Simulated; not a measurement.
# doublet [BN2H5]− at 3 levels

Wanted: a comparison of 3 runs (UHF/3-21G, UPBE/6-311+G**, RPA@PBE/6-311+G**) of doublet [BN2H5]−. 

Program for the calculation: unnamed code.

## 1. The molecule

[BN2H5]−: 8 atoms, total charge -1, spin state doublet. SMILES of the parent species: `NBN`. The coordinates come from a PBE0-D4/def2-TZVP relaxation. This is one conformer, not always the lowest. That shape belongs to the parent species and isn't relaxed for this state.

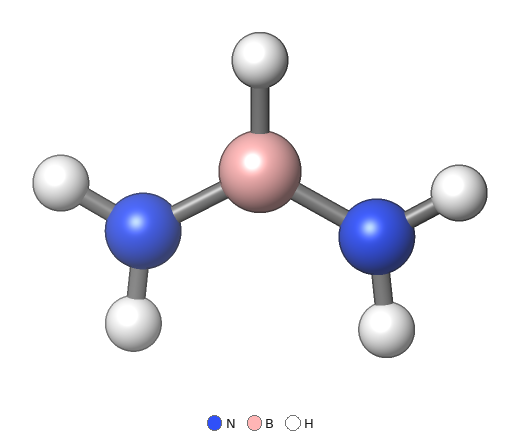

Viewed from a chosen angle; nitrogen blue, boron pink, hydrogen white.

## 2. A single-point energy at UHF/3-21G (run 1)

Contents of input.yaml:

```yaml
crystal:
  periodic: [false, false, false]
  atoms:
    - {symbol: "N", position_ang: [-0.971000, 0.516500, -0.581100]}
    - {symbol: B, position_ang: [0.194200, 0.386600, 0.200500]}
    - {symbol: "N", position_ang: [0.848200, -0.845200, 0.401400]}
    - {symbol: H, position_ang: [-1.426800, -0.244500, -1.053400]}
    - {symbol: H, position_ang: [-1.423900, 1.400900, -0.713700]}
    - {symbol: H, position_ang: [0.649700, 1.368600, 0.718000]}
    - {symbol: H, position_ang: [1.676700, -0.919800, 0.960900]}
    - {symbol: H, position_ang: [0.545000, -1.720300, 0.011600]}
basis:
  gaussian:
    orbitals: 3-21G.json
accuracy: high
magnetization:
  spin_polarized: true
  initial_magnetization: 1
total_charge: -1
hamiltonian:
  xc: hf
output:
  orbitals: {seedname: orbitals}
```

The basis set 3-21G is read from a file made from the Basis Set Exchange's data (not shown).

On the command line:

```bash
$ dft run input.yaml --threads 1 --pin off --max-ram 3480MiB --events-out events.jsonl --progress --plain --runs-dir runs
```

The program printed:

```text
Warning: RAYON_NUM_THREADS=1 ignored (pool sized by the plan → 1); use --threads N
Functional definition: HF
  name "HF"
  exchange = exact_x
  correlation = 0
903 factors; integrals over basis functions are off by at most 4.8e-9 eV
mean field evaluation 1: about -3687.2324 eV, gradient 1.3e1 eV
mean field evaluation 2: about -3687.6846 eV, gradient 1.3e1 eV
mean field evaluation 4: about -3688.7832 eV, gradient 1.8e0 eV
mean field evaluation 8: about -3688.8190 eV, gradient 2.4e-1 eV
mean field evaluation 16: about -3688.8267 eV, gradient 3.7e-2 eV
mean field evaluation 32: about -3689.8905 eV, gradient 1.4e-8 eV
mean field evaluation 64: about -3689.8432 eV, gradient 6.0e-1 eV
mean field evaluation 96: about -3687.2322 eV, gradient 1.3e1 eV
mean field evaluation 128: about -3688.8266 eV, gradient 2.2e-5 eV
mean field evaluation 160: about -3688.9327 eV, gradient 3.2e-2 eV
mean field -3689.89054007 eV, -135.6009762499 hartree, gradient 3.4e-8 eV, S^2 0.758755; 2 other end points of the search recorded, 0 dependent functions left out
reference -3689.89054007 eV, -135.6009762499 hartree; 13, 12 occupied and 24, 25 virtual orbitals, 903 factors
Total energy: -3689.89054007 eV, -135.6009762499 hartree
```

Wall time 0.62 s (1 thread of Intel Xeon 6975P-C (Granite Rapids), shared host).

## 3. The energy at UPBE/6-311+G(d,p) (run 2)

Changes to input.yaml since step 2:

```diff
@@ -5,3 +5,3 @@
     - {symbol: B, position_ang: [0.194200, 0.386600, 0.200500]}
-    - {symbol: "N", position_ang: [0.848200, -0.845200, 0.401400]}
+    - {symbol: N, position_ang: [0.848200, -0.845200, 0.401400]}
     - {symbol: H, position_ang: [-1.426800, -0.244500, -1.053400]}
@@ -13,4 +13,4 @@
   gaussian:
-    orbitals: 3-21G.json
-accuracy: high
+    orbitals: 6-311+G_st__st_.json
+total_charge: -1
 magnetization:
@@ -18,5 +18,5 @@
   initial_magnetization: 1
-total_charge: -1
 hamiltonian:
-  xc: hf
+  xc: {name: PBE}
+accuracy: high
 output:
```

The basis set 6-311+G** is read from a file made from the Basis Set Exchange's data (not shown).

On the command line:

```bash
$ dft run input.yaml --threads 1 --pin off --max-ram 3480MiB --events-out events.jsonl --progress --plain --runs-dir runs
```

The program printed:

```text
Warning: RAYON_NUM_THREADS=1 ignored (pool sized by the plan → 1); use --threads N
Functional definition: PBE
  name "PBE"
  parameter kappa = 0.804
  parameter beta = 0.06672455060314922
  exchange = pbe_x(kappa = kappa, mu = beta*pi^2/3)
  correlation = pbe_c(beta = beta)
1919 factors; integrals over basis functions are off by at most 3.4e-9 eV
mean field evaluation 1: about -3724.1743 eV, gradient 4.5e1 eV
mean field evaluation 2: about -3637.9813 eV, gradient 1.2e2 eV
mean field evaluation 4: about -3735.0815 eV, gradient 8.3e0 eV
mean field evaluation 8: about -3735.4445 eV, gradient 4.9e-1 eV
mean field evaluation 16: about -3735.4463 eV, gradient 1.2e-4 eV
mean field evaluation 32: about -3735.2007 eV, gradient 2.5e0 eV
mean field -3735.44625739 eV, -137.2751179827 hartree, gradient 1.8e-8 eV, S^2 0.750106; 7 other end points of the search recorded, 0 dependent functions left out
reference -3735.44626126 eV, -137.2751181250 hartree; 13, 12 occupied and 83, 84 virtual orbitals, 1919 factors
Total energy: -3735.44626126 eV, -137.2751181250 hartree
```

Wall time 9 s (1 thread of Intel Xeon 6975P-C (Granite Rapids), shared host); peak memory 0.3 GiB.

## 4. The energy at RPA@PBE/6-311+G(d,p) (run 3)

Contents of in.yaml:

```yaml
basis:
  gaussian: {orbitals: 6-311+G_st__st_.json}
crystal:
  periodic: [false, false, false]
  atoms:
    - symbol: "N"
      position_ang: [-0.971000, 0.516500, -0.581100]
    - symbol: B
      position_ang: [0.194200, 0.386600, 0.200500]
    - symbol: N
      position_ang: [0.848200, -0.845200, 0.401400]
    - symbol: H
      position_ang: [-1.426800, -0.244500, -1.053400]
    - symbol: H
      position_ang: [-1.423900, 1.400900, -0.713700]
    - symbol: H
      position_ang: [0.649700, 1.368600, 0.718000]
    - symbol: H
      position_ang: [1.676700, -0.919800, 0.960900]
    - symbol: H
      position_ang: [0.545000, -1.720300, 0.011600]
total_charge: -1
magnetization: {spin_polarized: true, initial_magnetization: 1}
hamiltonian: {xc: {name: PBE}}
correlation: {method: rpa, frozen_orbitals: {B: 1, H: 0, "N": 1}}
accuracy: high
```

The basis set 6-311+G** is read from a file made from the Basis Set Exchange's data (not shown).

On the command line:

```bash
$ dft run in.yaml --threads 1 --pin off --max-ram 3480MiB --events-out events.jsonl --progress --plain --runs-dir runs
```

The program printed:

```text
Warning: RAYON_NUM_THREADS=1 ignored (pool sized by the plan → 1); use --threads N
[... 6 set-up lines as earlier in the session ...]
1919 factors; integrals over basis functions are off by at most 3.4e-9 eV
mean field evaluation 1: about -3724.1743 eV, gradient 4.5e1 eV
mean field evaluation 2: about -3724.1670 eV, gradient 4.5e1 eV
mean field evaluation 4: about -3735.0275 eV, gradient 7.2e0 eV
mean field evaluation 8: about -3735.4441 eV, gradient 4.9e-1 eV
mean field evaluation 16: about -3735.4463 eV, gradient 4.3e-4 eV
mean field evaluation 32: about -3734.6078 eV, gradient 2.6e0 eV
mean field evaluation 64: about -3708.6149 eV, gradient 1.7e1 eV
mean field -3735.44625739 eV, -137.2751179827 hartree, gradient 1.3e-8 eV, S^2 0.750106; 7 other end points of the search recorded, 0 dependent functions left out
3 core orbitals not correlated: weight in the atoms' cores, before any rotation towards them, 1.000 or more for the frozen orbitals, at most 0.000 for the correlated occupied ones
reference -3715.38960590 eV, -136.5380496355 hartree; 10, 9 occupied and 83, 84 virtual orbitals, 1919 factors
Total energy: -3736.28586795 eV, -137.3059731015 hartree
```

It took 13 s on 1 thread of Intel Xeon 6975P-C (Granite Rapids), shared host; peak memory 0.46 GiB.

## 5. Overview of the runs

| run | level | frozen core orbitals | energy (Eh) | HOMO energy (eV) | LUMO energy (eV) | ⟨S²⟩ | wall time |
| --- | --- | --- | --- | --- | --- | --- | --- |
| 1 | UHF/3-21G | – | -135.600976 | 5.43 | 13.17 | 0.759 | 0.62 s |
| 2 | UPBE/6-311+G** | – | -137.275118 | 2.32 | 2.71 | 0.750 | 9 s |
| 3 | RPA@PBE/6-311+G** | 3 | -137.305973 | – | – | 0.750 | 13 s |

## 6. Results

| quantity | value |
| --- | --- |
| run 3: total energy | -137.30597 Eh |
| run 3: RPA correlation energy (valence) | -767.9 mEh |
| run 3: ⟨S²⟩ of the reference determinant | 0.750 |

**Reading.** In runs 1, 2 the HOMO lies above zero, so the outermost electron may be held by the basis alone. All runs together took 23 s, the longest 13 s.
